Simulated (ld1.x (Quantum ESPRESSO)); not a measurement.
**Te: generating and testing a TM potential**

Aim: build the potential from the settings below, then test how well it stands in for the atom: other configurations, scattering, ghost states and the plane-wave cutoff that it needs.

Method: ld1.x (Quantum ESPRESSO) 7.5, LDA (PW92), scalar-relativistic.

### Step 1. Settings

Typed settings, in words:

| Property | Result |
| --- | --- |
| element | tellurium (Te, Z = 52) |
| type | norm-conserving Troullier–Martins (Kleinman–Bylander form) |
| frozen core | [Kr] 4d10 |
| valence charge | 6 |
| reference configuration | 5s2 5p4 |
| partial waves | 5s (bound): rc 1.55 bohr; 5p (bound): rc 2.35 bohr; 5d channel at 0.2 Ry: rc 1.90 bohr |
| local potential | the d channel |
| core correction | not asked for |

An earlier all-electron run gives the scale for the radii.

All-electron outer shells of the reference configuration (LDA (PW92), scalar-relativistic, ld1.x):

```
shell  level (eV)  outermost node (bohr)  outermost maximum (bohr)
   4p     -114.20                   0.38                      0.74
   4d      -41.70                   0.36                      0.81
   5s      -15.36                   0.91                      1.77
   5p       -6.11                   1.00                      2.17
```

### Step 2. The generation run

Te.in reads:

```
 &input
   title='Te', zed=52., rel=1, dft='PW', iswitch=3,
   config='[Kr] 4d10 5s2 5p4 5d-2',
   nld=3, rlderiv=2.55, eminld=-3.0, emaxld=5.0, deld=0.02
 /
 &inputp
   pseudotype=2, tm=.true., lloc=2,
   nlcc=.false.,
   file_pseudopw='Te.UPF', file_wfcaegen='ae.wfc', file_wfcncgen='nc.wfc', file_beta='beta', file_chi='chi'
 /
3
5S  1  0   2.00   0.00  1.55  1.55  0.0
5P  2  1   4.00   0.00  2.35  2.35  0.0
5D  3  2  -2.00   0.20  1.90  1.90  0.0
 &test
   configts(1)='5s2 5p4'
 /
```

Run with:

```
$ ld1.x < Te.in > Te.out
```

Output in Te.out (without the banner and most projector matrices):

```text
     Program LD1 v.7.5
     --------------------------- All-electron run ----------------------------

     Te
     scalar relativistic calculation

     atomic number is 52.00
     dft =PW   lsd =0 sic =0 latt =0  beta=0.20 tr2=1.0E-14
     Exchange-correlation= PW
                           (   1   4   0   0   0   0   0)
     mesh =1245 r(mesh) =  99.36066 a.u. xmin = -7.00 dx = 0.01250
     1 Ry =  13.60569312 eV, c = 137.03599908

     n l     nl                  e(Ry)          e(Ha)          e(eV)
     1 0     1S 1( 2.00)     -2322.0749     -1161.0374    -31593.4379
     2 0     2S 1( 2.00)      -356.1607      -178.0804     -4845.8134
     2 1     2P 1( 6.00)      -319.9065      -159.9533     -4352.5498
     3 0     3S 1( 2.00)       -70.8393       -35.4197      -963.8184
     3 1     3P 1( 6.00)       -59.0535       -29.5268      -803.4642
     4 0     4S 1( 2.00)       -12.0534        -6.0267      -163.9953
     4 1     4P 1( 6.00)        -8.3933        -4.1967      -114.1969
     3 2     3D 1(10.00)       -41.1810       -20.5905      -560.2962
     4 2     4D 1(10.00)        -3.0649        -1.5325       -41.7006
     5 0     5S 1( 2.00)        -1.1288        -0.5644       -15.3576
     5 1     5P 1( 4.00)        -0.4492        -0.2246        -6.1111

     final scf error:  9.6E-15 reached in  36 iterations

     Etot =  -13577.696645 Ry,   -6788.848323 Ha, -184733.973871 eV

     Ekin =   14222.642565 Ry,    7111.321283 Ha,  193508.910144 eV
     Encl =  -32856.295653 Ry,  -16428.147827 Ha, -447032.675818 eV
     Eh   =    5395.634599 Ry,    2697.817299 Ha,   73411.348555 eV
     Exc  =    -339.678156 Ry,    -169.839078 Ha,   -4621.556751 eV

     normalization and overlap integrals

     s(1S/1S) =  1.000000  <r> =   0.0278  <r2> =    0.0010  r(max) =   0.0181
     s(2S/2S) =  1.000000  <r> =   0.1200  <r2> =    0.0170  r(max) =   0.1014
     s(2P/2P) =  1.000000  <r> =   0.1048  <r2> =    0.0134  r(max) =   0.0810
     s(3S/3S) =  1.000000  <r> =   0.3226  <r2> =    0.1190  r(max) =   0.2934
     s(3P/3P) =  1.000000  <r> =   0.3206  <r2> =    0.1192  r(max) =   0.2861
     s(4S/4S) =  1.000000  <r> =   0.7647  <r2> =    0.6613  r(max) =   0.7038
     s(4P/4P) =  1.000000  <r> =   0.8213  <r2> =    0.7700  r(max) =   0.7399
     s(3D/3D) =  1.000000  <r> =   0.2970  <r2> =    0.1045  r(max) =   0.2372
     s(4D/4D) =  1.000000  <r> =   0.9732  <r2> =    1.1146  r(max) =   0.8076
     s(5S/5S) =  1.000000  <r> =   2.0760  <r2> =    4.9007  r(max) =   1.7749
     s(5P/5P) =  1.000000  <r> =   2.6628  <r2> =    8.2316  r(max) =   2.1679

     ------------------------ End of All-electron run ------------------------

     --------------------- Generating NC pseudopotential ---------------------

      Generating local pot.: lloc=2, matching radius rcloc =   1.9000

      Wfc   5S  rcut= 1.566  Using Troullier-Martins method

      Wfc   5P  rcut= 2.337  Using Troullier-Martins method

     ------------------- End of pseudopotential generation -------------------

     [... the all-electron block is printed once more ...]


     Computing logarithmic derivative in   2.53457
     Computing logarithmic derivative in   2.53457
     Computing the partial wave expansion
     R is outside the sphere for l=    0 j= 0.00
     R is outside the sphere for l=    1 j= 0.00
       no projector for channel:   2

     ---------------------- Testing the pseudopotential ----------------------

     Te
     scalar relativistic calculation

     atomic number is 52.00   valence charge is  6.00
     dft =PW   lsd =0 sic =0 latt =0  beta=0.20 tr2=1.0E-14
     mesh =1245 r(mesh) =  99.36066 xmin = -7.00 dx = 0.01250

     n l     nl             e AE (Ry)        e PS (Ry)    De AE-PS (Ry)
     1 0     5S   1( 2.00)       -1.12876       -1.12877        0.00000
     2 1     5P   1( 4.00)       -0.44916       -0.44916        0.00000

     eps = 4.0E-15  iter =  4

     Etot =  -13577.696645 Ry,   -6788.848323 Ha, -184733.973871 eV
     Etotps =   -16.228489 Ry,      -8.114245 Ha,    -220.799846 eV

     Ekin =       4.576770 Ry,       2.288385 Ha,      62.270127 eV
     Encl =     -26.434711 Ry,     -13.217356 Ha,    -359.662568 eV
     Ehrt =      13.177768 Ry,       6.588884 Ha,     179.292670 eV
     Ecxc =      -3.298869 Ry,      -1.649434 Ha,     -44.883397 eV
     Epseu=      -4.249447 Ry,      -2.124724 Ha,     -57.816678 eV

     ---------------------- End of pseudopotential test ----------------------
```

Run time: 1.5 s. Hardware: 1 thread of Neoverse-V2, shared host. This counts the later configuration tests of the new file too.

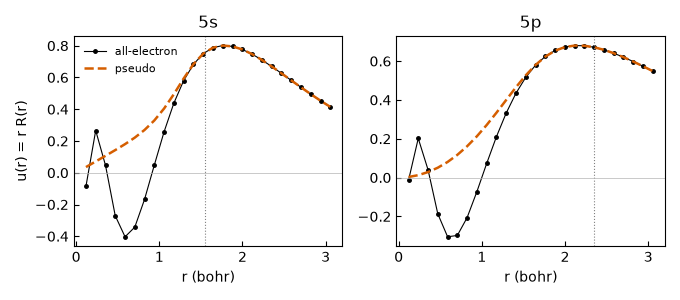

Bound waves of the atom and their pseudo partners (5s, 5p), with the matching radii dotted. The curves join 26 sampled radii, too few to resolve the innermost nodes.

(Continued in part 2 of 2.)
